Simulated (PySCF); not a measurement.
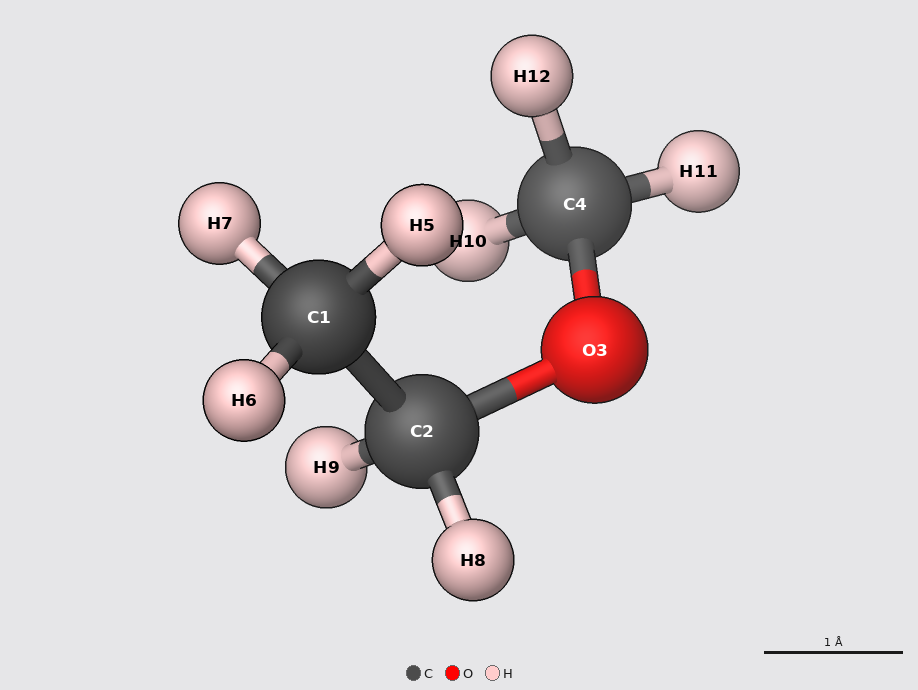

Orthographic view with a scale bar. Geometry: a frame of a GFN2-xTB molecular-dynamics simulation, not a minimum.

Write Cartesian coordinates in Å in the frame of the picture: x to the right, y up, z towards the viewer, origin at the mean of the atomic positions.

```xyz
12
C3H8O
C   -0.89  -0.08   1.19
C   -0.14  -0.91   0.17
O    1.11  -0.32  -0.29
C    0.97   0.74  -1.16
H   -0.14   0.58   1.68
H   -1.43  -0.69   1.90
H   -1.61   0.60   0.71
H    0.23  -1.84   0.66
H   -0.83  -1.17  -0.61
H    0.20   0.47  -1.94
H    1.87   0.97  -1.70
H    0.66   1.66  -0.61
```

Timing: the PBE0/pcSseg-1 NMR shielding run behind this (12 atoms in its input) took 14 s on one thread (processor not recorded).
